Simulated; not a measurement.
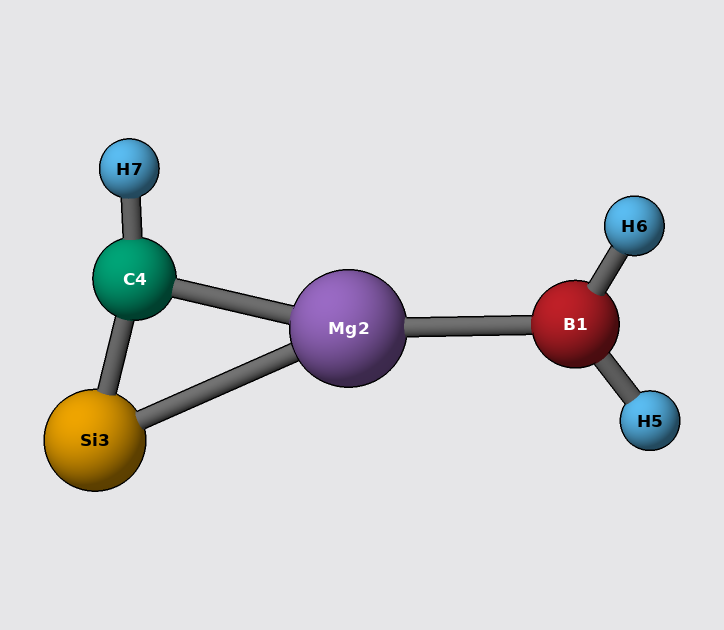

The questions are on Mulliken charges. The geometry was computed by an optimisation with PBE-D4/def2-SVP. No frequency run is at hand to confirm it as a minimum. Properties computed with RKS PBE-D4/def2-SVP.

### Which atom carries the highest charge (most positive or least negative)?

Mg2 (0.18 e).

### And the lowest?

C4 (−0.33 e).

List the Mulliken charges.

| atom | value (e) |
| --- | --- |
| B1 | −0.06 |
| Mg2 | 0.18 |
| Si3 | 0.12 |
| C4 | −0.33 |
| H5 | 0.00 |
| H6 | 0.01 |
| H7 | 0.09 |

Mulliken values depend strongly on the basis set and can even reverse the polarity of a bond.

Timing: a run of the calculation behind this (7 atoms in its input) took 26 s of wall time on 2 threads of Arm Neoverse V2. The host was shared with other jobs. The program was a development build.
